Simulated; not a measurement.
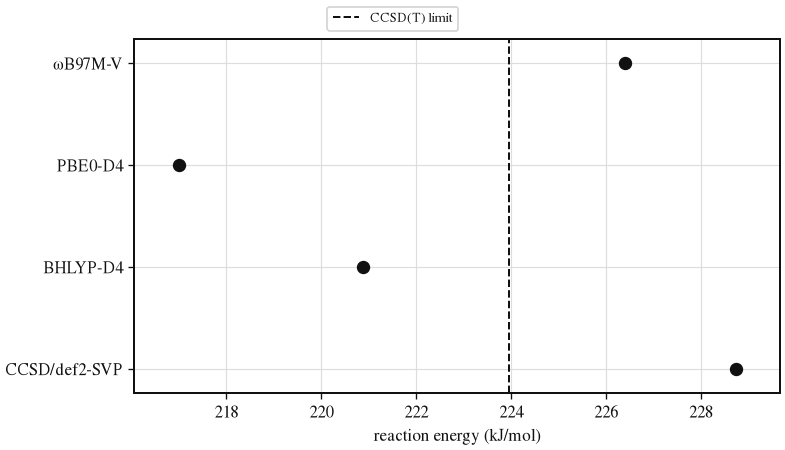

Electronic reaction energy of C₂H₆BBrO (CCB(O)Br) + BSiNH₆ (BN[SiH3]) → B₂H₃OBr (BB(O)Br) + C₂H₉NSi (CCN[SiH3]) (SMILES in brackets) at several levels (functionals in def2-TZVPP unless a basis is named), isolated molecules at PBE0-D4 triple-zeta geometries, minima by their frequencies, no zero-point or thermal terms. The line is frozen-core CCSD(T) at the basis limit (MP2 extrapolated from triple and quadruple zeta, plus CCSD(T) less MP2 in a smaller set). The distance of CCSD/def2-SVP to the limit includes basis error.

What range do the values span, the line included?

Answer. From 217.0 kJ/mol (PBE0-D4) to 228.7 kJ/mol (CCSD/def2-SVP).

What do zero-point energy and temperature add?

Answer. Zero-point change −4.3 kJ/mol; at 298.15 K and 1 bar the CCSD(T) limit plus thermal terms gives an enthalpy of reaction of 220.7 and a free energy of 219.5 kJ/mol (harmonic PBE0-D4 modes, ideal gas).

Note: no scalar relativity up to krypton; outer-core shells are correlated without core-valence functions, which makes the correlated values less sure; one conformer of each flexible molecule.
